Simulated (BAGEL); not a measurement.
# CBrCl (SMILES Cl[C]Br): levels of theory compared

We compute a comparison of 4 runs (UHF/STO-3G, UHF/3-21G, UHF/def2-SVP, UHF/pcseg-2) of CBrCl. 

The calculation is run with BAGEL 1.2.2.

4 further runs of the same task are left out: 4 set aside as unsound or not needed.

### Step 1. The system as given

CBrCl: 3 atoms, total charge 0, spin state triplet. As SMILES, `Cl[C]Br`. The shape is that of a GFN2-xTB optimisation.

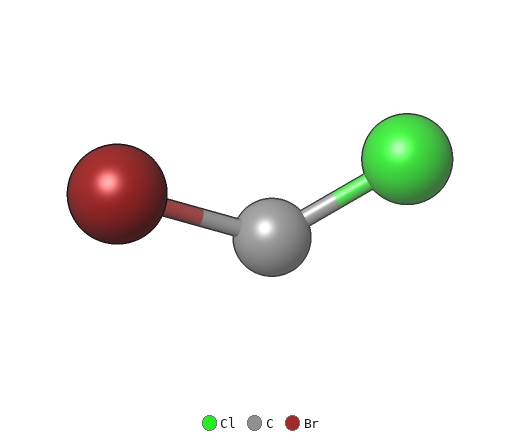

Viewed from a chosen angle; chlorine green, carbon grey, bromine red.

### Step 2. A single-point energy at UHF/STO-3G (density fitting with qzvpp-jkfit) (run 1)

Contents of hf.json:

```json
{ "bagel" : [

{
  "title" : "molecule",
  "basis" : "sto-3g",
  "df_basis" : "qzvpp-jkfit",
  "angstrom" : "false",
  "geometry" : [
    { "atom" : "Cl", "xyz" : [     1.59084704,    -2.39454756,     0.61739242 ] },
    { "atom" : "C", "xyz" : [    -0.66066715,    -0.51568736,    -0.41685469 ] },
    { "atom" : "Br", "xyz" : [    -0.93017989,     2.91023492,    -0.20053774 ] }
  ]
},

{ "title" : "uhf", "charge" : 0, "nopen" : 2 },

{ "title" : "print", "file" : "orbitals.molden", "orbitals" : "true" }

]}
```

Run with:

```bash
BAGEL_NUM_THREADS=1 BAGEL hf.json > hf.out
```

The log of the run:

```text
* using 1 threads per process

  ===============================================================
  ===============================================================

  *** Geometry ***

  { "atom" : "Cl", "xyz" : [      1.590847,     -2.394548,      0.617392 ] },
  { "atom" : "C", "xyz" : [     -0.660667,     -0.515687,     -0.416855 ] },
  { "atom" : "Br", "xyz" : [     -0.930180,      2.910235,     -0.200538 ] },

  Number of auxiliary basis functions:      469

  Since a DF basis is specified, we compute 2- and 3-index integrals:
    o Being stored without compression. Storage requirement is 0.004 GB

  Number of basis functions:       32
  Number of electrons      :       58

    * METHOD: MOLECULE                             0.13

  *** Open-shell HF ***

  === Nuclear Repulsion ===
   194.1270640020

      * DIIS with orbital gradients will be used.

  === UHF iteration (sto-3g) ===
      0      -3036.48651650          0.01711654           0.04
      1      -3036.52567941          0.00543198           0.04
      2      -3036.53444680          0.00300818           0.04
      3      -3036.53728958          0.00155602           0.04
      4      -3036.53924430          0.00020465           0.04
      5      -3036.53940198          0.00009747           0.04
      6      -3036.53944506          0.00002812           0.04
      7      -3036.53944683          0.00000763           0.04
      8      -3036.53944696          0.00000254           0.04
      9      -3036.53944698          0.00000080           0.04
     10      -3036.53944699          0.00000018           0.04
     11      -3036.53944699          0.00000007           0.04
     12      -3036.53944699          0.00000002           0.04
     13      -3036.53944699          0.00000001           0.04
    * SCF iteration converged.

    * S^2 (UHF) is 2.0166

    * Permanent dipole moment:
           (    0.255920,    -0.146069,     0.124730) a.u.

    * METHOD: UHF                                  0.68

    * METHOD: PRINT                                0.00

  ===============================================================
```

It took 0.99 s on 1 thread of Arm Neoverse V2, shared host; peak memory 0.081 GiB.

### Step 3. A single-point energy at UHF/3-21G (density fitting with qzvpp-jkfit) (run 2)

Contents of job.json:

```json
{ "bagel" : [

{
  "title" : "molecule",
  "basis" : "3-21g",
  "df_basis" : "qzvpp-jkfit",
  "angstrom" : true,
  "geometry" : [
    { "atom" : "Cl", "xyz" : [    0.841840,   -1.267140,    0.326710 ] },
    { "atom" : "C", "xyz" : [   -0.349610,   -0.272890,   -0.220590 ] },
    { "atom" : "Br", "xyz" : [   -0.492230,    1.540030,   -0.106120 ] }
  ]
},
{
  "title" : "uhf",
  "nopen" : 2
},
{
  "title" : "print",
  "file" : "orbitals.molden",
  "orbitals" : true
}

]}
```

Run with:

```bash
BAGEL_NUM_THREADS=1 BAGEL job.json > job.out
```

The log of the run:

```text
* using 1 threads per process

  ===============================================================
  ===============================================================

  *** Geometry ***

  { "atom" : "Cl", "xyz" : [      1.590847,     -2.394548,      0.617392 ] },
  { "atom" : "C", "xyz" : [     -0.660667,     -0.515687,     -0.416855 ] },
  { "atom" : "Br", "xyz" : [     -0.930180,      2.910235,     -0.200538 ] },

  Number of auxiliary basis functions:      469

  Since a DF basis is specified, we compute 2- and 3-index integrals:
    o Being stored without compression. Storage requirement is 0.007 GB

  Number of basis functions:       44
  Number of electrons      :       58

    * METHOD: MOLECULE                             0.13

  *** Open-shell HF ***

  === Nuclear Repulsion ===
   194.1270637317

      * DIIS with orbital gradients will be used.

  === UHF iteration (3-21g) ===
      0      -3054.80881095          0.01752331           0.08
      1      -3054.84861793          0.00902981           0.07
      2      -3054.85959380          0.00482361           0.07
      3      -3054.86298045          0.00228263           0.07
      4      -3054.86591089          0.00040125           0.08
      5      -3054.86622355          0.00018762           0.07
[... 9 lines of this table left out ...]
     15      -3054.86633117          0.00000001           0.07
     16      -3054.86633117          0.00000001           0.07
    * SCF iteration converged.

    * S^2 (UHF) is 2.0199

    * Permanent dipole moment:
           (    0.052059,    -0.218903,     0.005271) a.u.

    * METHOD: UHF                                  1.35

    * METHOD: PRINT                                0.00

  ===============================================================
```

Wall time 1.6 s (1 thread of Arm Neoverse V2, shared host); peak memory 0.081 GiB.

Run 3 isn't shown in full; the table further down has it.

### Step 4. The energy at UHF/pcseg-2 (density fitting with qzvpp-jkfit) (run 4)

Contents of job.json:

```json
{ "bagel" : [

{
  "title" : "molecule",
  "basis" : "pcseg-2.json",
  "df_basis" : "qzvpp-jkfit",
  "geometry" : [
    { "atom" : "Cl", "xyz" : [  1.59084704, -2.39454756,  0.61739242 ] },
    { "atom" : "C", "xyz" : [ -0.66066715, -0.51568736, -0.41685469 ] },
    { "atom" : "Br", "xyz" : [ -0.93017989,  2.91023492, -0.20053774 ] }
  ]
},
{
  "title" : "uhf",
  "nopen" : 2
},
{
  "title" : "print",
  "file" : "orbitals.molden",
  "orbitals" : "true"
}

]}
```

The basis set pcseg-2 is read from a file made from the Basis Set Exchange's data (not shown).

Run with:

```bash
BAGEL_NUM_THREADS=1 BAGEL job.json > job.out
```

The log of the run:

```text
* using 1 threads per process

  ===============================================================
  ===============================================================

  *** Geometry ***

  { "atom" : "Cl", "xyz" : [      1.590847,     -2.394548,      0.617392 ] },
  { "atom" : "C", "xyz" : [     -0.660667,     -0.515687,     -0.416855 ] },
  { "atom" : "Br", "xyz" : [     -0.930180,      2.910235,     -0.200538 ] },

  Number of auxiliary basis functions:      469

  Since a DF basis is specified, we compute 2- and 3-index integrals:
    o Being stored without compression. Storage requirement is 0.043 GB

  Number of basis functions:      107
  Number of electrons      :       58

    * METHOD: MOLECULE                             0.27

  *** Open-shell HF ***

  === Nuclear Repulsion ===
   194.1270640020

      * DIIS with orbital gradients will be used.

  === UHF iteration (pcseg-2.json) ===
      0      -3069.64880274          0.01087567           0.21
      1      -3069.69812944          0.00614487           0.21
      2      -3069.71178998          0.00394412           0.21
      3      -3069.71624868          0.00164801           0.21
      4      -3069.71967328          0.00045111           0.21
      5      -3069.72010526          0.00020330           0.21
[... 12 lines of this table left out ...]
     18      -3069.72033923          0.00000001           0.21
     19      -3069.72033923          0.00000001           0.22
    * SCF iteration converged.

    * S^2 (UHF) is 2.0278

    * Permanent dipole moment:
           (   -0.001981,    -0.010304,    -0.002181) a.u.

    * METHOD: UHF                                  4.62

    * METHOD: PRINT                                0.02

  ===============================================================
```

Run time: 5.1 s. Hardware: 1 thread of Arm Neoverse V2, shared host; peak memory 0.15 GiB.

### Step 5. The series

| run | level | energy (Eh) | dipole moment (D) | ⟨S²⟩ | wall time |
| --- | --- | --- | --- | --- | --- |
| 1 | UHF/STO-3G (density fitting with qzvpp-jkfit) | -3036.539447 | 0.81 | 2.017 | 0.99 s |
| 2 | UHF/3-21G (density fitting with qzvpp-jkfit) | -3054.866331 | 0.57 | 2.020 | 1.6 s |
| 3 | UHF/def2-SVP (density fitting with qzvpp-jkfit) | -3069.181461 | 0.11 | 2.024 | 2.8 s |
| 4 | UHF/pcseg-2 (density fitting with qzvpp-jkfit) | -3069.720339 | 0.03 | 2.028 | 5.1 s |

### Step 6. What came out

| quantity | value |
| --- | --- |
| run 4: total energy | -3069.72034 Eh |
| run 4: dipole moment | 0.03 D |
| run 4: ⟨S²⟩ | 2.028 |

**Reading.** The dipole moment (its size) runs from 0.03 D (UHF/pcseg-2) to 0.81 D (UHF/STO-3G). In run 1 the basis is minimal, so the values are rough. All runs together took 11 s, the longest 5.1 s.
